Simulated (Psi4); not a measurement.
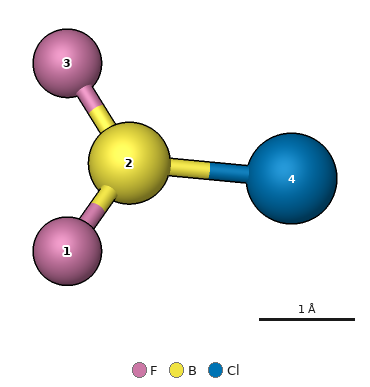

*The structure (ball-and-stick view, seen at a tilt; atoms are numbered from 1 in the order of the input).*

Bond lengths as drawn: B–Cl 1.74 Å and B–F 1.31 Å.

# BClF₂: polarizability calculation

BClF₂, computed with PBE/def2-TZVP, RKS (Psi4 1.11).

The geometry comes from this level: PBE0-D4/def2-TZVP.

The input (job.py)
```python
import psi4

psi4.set_memory(1600000000)
psi4.set_num_threads(1)
psi4.set_output_file('output.dat', False)

m = psi4.geometry("""
F     -0.32824543    -2.37028348    -1.03235738
B     -0.12680062    -0.07804569    -0.11716302
F     -1.91164695     1.56866166    -0.60036599
Cl     2.47157280     0.76590600     1.71152495
units au
symmetry c1
""")

psi4.set_options({
    'basis': 'def2-TZVP',
    'puream': True,
    'scf_type': 'pk',
    'dft_radial_points': 99,
    'dft_spherical_points': 590,
})

result = psi4.properties("pbe", properties=['dipole_polarizabilities'], molecule=m)
print(f'pbe energy: {result:.10f} Eh')
```

Run on 1 thread of Intel Xeon (Sapphire Rapids), 192 GiB of memory available, shared host.

Launched with:
```bash
python job.py
```

Output
```
Psi4 1.11 release

   => Loading Basis Set <=

    Name: DEF2-TZVP
    Role: ORBITAL
    Keyword: BASIS

         ---------------------------------------------------------
                                   SCF
                              RKS Reference
                        1 Threads,   1525 MiB Core
         ---------------------------------------------------------

  ==> Geometry <==

    Molecular point group: c1
    Full point group: C1

    Geometry (in Bohr), charge = 0, multiplicity = 1:

       Center              X                  Y                   Z               Mass
    ------------   -----------------  -----------------  -----------------  -----------------
         F           -0.834083095240    -2.497632039290    -1.360324694366    18.998403162730
         B           -0.632638285240    -0.205394249290    -0.445130334366    11.009305360000
         F           -2.417484615240     1.441313100710    -0.928333304366    18.998403162730
         CL           1.965735134760     0.638557440710     1.383557635634    34.968852682000

  Running in c1 symmetry.

  Rotational constants: A =      0.34803  B =      0.15670  C =      0.10805 [cm^-1]
  Rotational constants: A =  10433.74375  B =   4697.87926  C =   3239.33978 [MHz]
  Nuclear repulsion =  142.136300707000061

  Charge       = 0
  Multiplicity = 1
  Electrons    = 40
  Nalpha       = 20
  Nbeta        = 20

  ==> Algorithm <==

  SCF Algorithm Type is PK.
  DIIS enabled.
  MOM disabled.
  Fractional occupation disabled.
  Guess Type is SAD.
  Energy threshold   = 1.00e-06
  Density threshold  = 1.00e-06
  Integral threshold = 1.00e-12

  ==> Primary Basis <==

  Basis Set: DEF2-TZVP
    Blend: DEF2-TZVP
    Number of shells: 46
    Number of basis functions: 130
    Number of Cartesian functions: 150
    Spherical Harmonics?: true
    Max angular momentum: 3

  ==> DFT Potential <==

   => LibXC <=

    Version 7.1.2

   => Composite Functional: PBE <=

    PBE GGA Exchange-Correlation Functional

    Deriv               =              1
    GGA                 =           TRUE
    Meta                =          FALSE

    Exchange Hybrid     =          FALSE
    MP2 Hybrid          =          FALSE

   => Exchange Functionals <=

    1.0000     XC_GGA_X_PBE

   => Correlation Functionals <=

    1.0000     XC_GGA_C_PBE

   => LibXC Density Thresholds  <==

    XC_GGA_C_PBE:  1.00E-12
    XC_GGA_X_PBE:  1.00E-15

   => Molecular Quadrature <=

    Radial Scheme          =       TREUTLER
    Pruning Scheme         =           NONE
    Nuclear Scheme         =       TREUTLER

    Blocking Scheme        =         OCTREE
    BS radius alpha        =              1
    Pruning alpha          =              1
    Radial Points          =             99
    Spherical Points       =            590
    Total Points           =         224766
    Total Blocks           =           1702
    Max Points             =            256
    Max Functions          =            125
    Weights Tolerance      =       1.00E-15

  ==> Integral Setup <==

  Using in-core PK algorithm.
   Calculation information:
      Number of atoms:                   4
      Number of AO shells:              46
      Number of primitives:             87
      Number of atomic orbitals:       150
      Number of basis functions:       130

      Integral cutoff                 1.00e-12
      Number of threads:                 1

  Performing in-core PK
  Using 72513740 doubles for integral storage.
  We computed 498111 shell quartets total.
  Whereas there are 584821 unique shell quartets.

  ==> DiskJK: Disk-Based J/K Matrices <==

    J tasked:                  Yes
    K tasked:                   No
    wK tasked:                  No
    Memory [MiB]:             1029
    Schwarz Cutoff:          1E-12

  Cached 16.7% of DFT collocation blocks in 0.104 [GiB].

  Minimum eigenvalue in the overlap matrix is 8.4214045851E-04.
  Reciprocal condition number of the overlap matrix is 1.5819365108E-04.
    Using symmetric orthogonalization.

  ==> Pre-Iterations <==

  SCF Guess: Superposition of Atomic Densities via on-the-fly atomic UHF (no occupation information).

   -------------------------
    Irrep   Nso     Nmo
   -------------------------
     A        130     130
   -------------------------
    Total     130     130
   -------------------------

  ==> Iterations <==

                        Total Energy        Delta E     RMS |[F,P]|

   @RKS iter SAD:  -684.26872293208146   -6.84269e+02   0.00000e+00
   @RKS iter   1:  -684.47372925437844   -2.05006e-01   4.83731e-03 DIIS/ADIIS
   @RKS iter   2:  -684.30375891425399    1.69970e-01   7.45154e-03 DIIS/ADIIS
   @RKS iter   3:  -684.58740220850495   -2.83643e-01   1.27961e-03 DIIS/ADIIS
   @RKS iter   4:  -684.59651978757825   -9.11758e-03   1.77234e-04 DIIS/ADIIS
   @RKS iter   5:  -684.59670223312696   -1.82446e-04   7.65739e-05 DIIS
   @RKS iter   6:  -684.59674988541713   -4.76523e-05   2.41691e-05 DIIS
   @RKS iter   7:  -684.59675451133955   -4.62592e-06   2.61509e-06 DIIS
   @RKS iter   8:  -684.59675454839294   -3.70534e-08   4.55879e-07 DIIS
  Energy and wave function converged.

  ==> Post-Iterations <==

   Electrons on quadrature grid:
      Ntotal   =   40.0000002806 ; deviation = 2.806e-07

    Orbital Energies [Eh]
    ---------------------

    Doubly Occupied:

       1A   -100.681450     2A    -24.295638     3A    -24.295597
       4A     -9.197426     5A     -7.018070     6A     -7.012598
       7A     -7.010599     8A     -6.653460     9A     -1.162642
      10A     -1.135383    11A     -0.790760    12A     -0.538829
      13A     -0.502141    14A     -0.470091    15A     -0.461415
      16A     -0.403632    17A     -0.388581    18A     -0.377269
      19A     -0.323373    20A     -0.307100

    Virtual:

      21A     -0.046354    22A     -0.005979    23A      0.061291
      24A      0.082867    25A      0.087676    26A      0.098674
      27A      0.183633    28A      0.217400    29A      0.296865
      30A      0.301651    31A      0.305524    32A      0.308696
      33A      0.355581    34A      0.368257    35A      0.441312
      36A      0.446610    37A      0.498467    38A      0.514122
      39A      0.565326    40A      0.604816    41A      0.616744
      42A      0.623241    43A      0.631261    44A      0.641752
      45A      0.655970    46A      0.679262    47A      0.741430
      48A      0.828402    49A      0.839975    50A      0.882840
      51A      0.926476    52A      0.979672    53A      1.108880
      54A      1.239456    55A      1.486519    56A      1.502647
      57A      1.584210    58A      1.585409    59A      1.622949
      60A      1.635216    61A      1.694843    62A      1.702619
      63A      1.726633    64A      1.759522    65A      1.780945
      66A      1.793551    67A      1.824547    68A      1.883264
      69A      1.904773    70A      1.925966    71A      1.950839
      72A      1.985131    73A      1.988503    74A      2.085925
      75A      2.120550    76A      2.138233    77A      2.290461
      78A      2.306963    79A      2.311341    80A      2.316424
      81A      2.420684    82A      2.491256    83A      2.595204
      84A      2.618113    85A      2.645351    86A      2.715706
      87A      2.767056    88A      2.792373    89A      2.847162
      90A      3.017977    91A      3.126721    92A      3.315601
      93A      3.393942    94A      3.411520    95A      3.699024
      96A      3.839953    97A      3.996025    98A      4.072798
      99A      4.232733   100A      6.676025   101A      6.679469
     102A      6.695884   103A      6.697379   104A      6.731746
     105A      6.801349   106A      6.834298   107A      6.862164
     108A      6.914402   109A      6.914703   110A      6.931150
     111A      7.002930   112A      7.193187   113A      7.314316
     114A      8.112585   115A      8.208531   116A      8.221047
     117A      8.245358   118A      8.535853   119A      8.617400
     120A      8.657348   121A      8.690704   122A      8.763140
     123A      8.891823   124A     10.521591   125A     10.582305
     126A     11.030860   127A     15.050567   128A     24.868250
     129A     56.518609   130A     56.743991

    Final Occupation by Irrep:
              A
    DOCC [    20 ]
    NA   [    20 ]
    NB   [    20 ]

  @RKS Final Energy:  -684.59675454839294

   => Energetics <=

    Nuclear Repulsion Energy =            142.1363007070000606
    One-Electron Energy =               -1229.8511507734074257
    Two-Electron Energy =                 456.0241091384800711
    DFT Exchange-Correlation Energy =     -52.9060136204657283
    Empirical Dispersion Energy =           0.0000000000000000
    VV10 Nonlocal Energy =                  0.0000000000000000
    Total Energy =                       -684.5967545483929371

Computation Completed

Properties will be evaluated at   0.000000,   0.000000,   0.000000 [a0]

Properties computed using the PBE density matrix

 Multipole Moments:

 ------------------------------------------------------------------------------------
     Multipole            Electronic (a.u.)      Nuclear  (a.u.)        Total (a.u.)
 ------------------------------------------------------------------------------------

 L = 1.  Multiply by 2.5417464519 to convert [e a0] to [Debye]
 Dipole X            :         -0.9180738            0.9901965            0.0721226
 Dipole Y            :         -0.2978836            0.3216348            0.0237512
 Dipole Z            :         -0.6459568            0.6969061            0.0509494
 Magnitude           :                                                    0.0914420

 ------------------------------------------------------------------------------------

         ---------------------------------------------------------
                       CPSCF Linear Response Solver
         ---------------------------------------------------------

   ==> Requested Responses <==

    Dipole polarizabilities

   ==> Coupled-Perturbed RKS Solver <==

    Maxiter             =         100
    Convergence         =   1.000E-06
    Number of equations =           3
   -----------------------------------------------------
     Iter   Residual RMS      Max RMS  Remain  Time [s]
   -----------------------------------------------------
    Guess      2.969e+00    2.999e+00       3         2
        1      1.237e+00    1.372e+00       3         4
        2      3.667e-01    3.917e-01       3         7
        3      1.071e-01    1.227e-01       3         9
        4      3.876e-02    4.113e-02       3        11
        5      1.013e-02    1.210e-02       3        13
        6      3.395e-03    4.399e-03       3        16
        7      6.994e-04    8.390e-04       3        18
        8      1.229e-04    1.446e-04       3        20
        9      3.252e-05    4.050e-05       3        22
       10      6.442e-06    8.393e-06       3        24
       11      9.841e-07    1.192e-06       1        27
       12      6.735e-07    2.603e-07       0        28
   -----------------------------------------------------

    Solver has converged.

   ==> Response Properties <==

    => Dipole polarizabilities <=

              X          Y          Z
    ----- ---------- ---------- ----------
      X     28.94898    1.03965    5.64360
      Y      1.03965   24.98576    2.34200
      Z      5.64360    2.34200   24.15955

	total time  =         39 seconds =       0.65 minutes
```

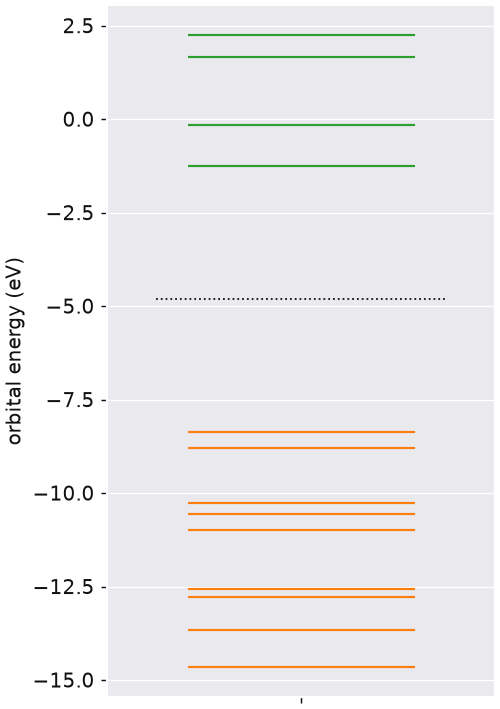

*Orbital energies near the frontier; the dotted line parts filled from empty levels, and levels within 0.02 eV of each other stand side by side.*

Highest filled −8.36 eV, lowest empty −1.26 eV, 7.10 eV apart.

Summary

```json
{"quantity": "outcome", "value": "converged"}
{"quantity": "total energy", "value": "−684.596755 hartree"}
{"quantity": "basis functions", "value": "130"}
{"quantity": "HOMO", "value": "−8.36 eV"}
{"quantity": "LUMO", "value": "−1.26 eV"}
{"quantity": "dipole moment", "value": "0.23 D"}
{"quantity": "wall time", "value": "40 s"}
{"quantity": "peak memory", "value": "0.88 GiB"}
```
